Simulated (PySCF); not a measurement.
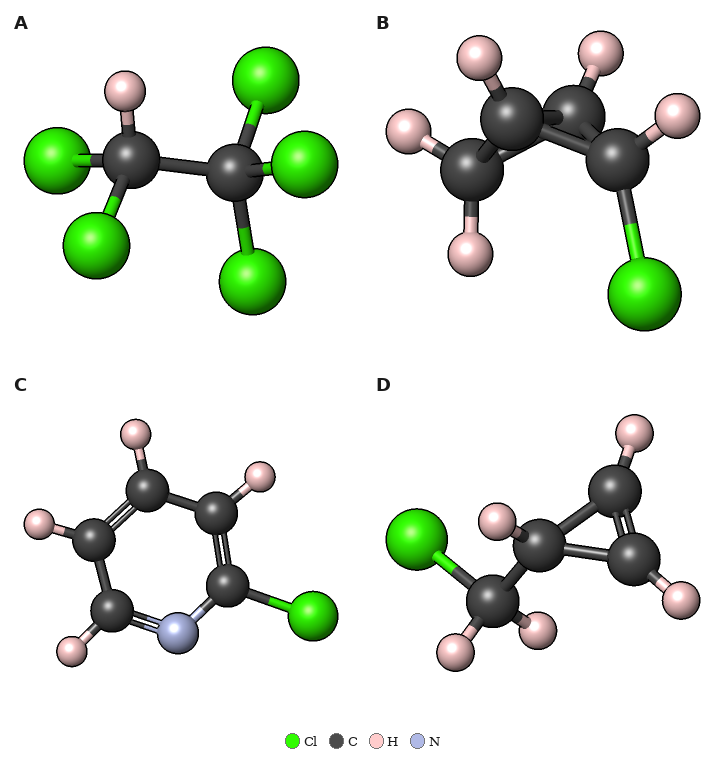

The picture comes from a calculation with PySCF.

Match each picture to its SMILES.
(1) ClC(Cl)C(Cl)(Cl)Cl
(2) Clc1ccccn1
(3) ClCC1C=C1
(4) Cl[C@H]1[C@H]2C[C@@H]12

Answer. A is (1), B is (4), C is (2), D is (3).

Cost: 4 timed runs behind this (inputs of 8 to 11 atoms) needed 15 to 36 s of wall time each, on one thread (processor not recorded).
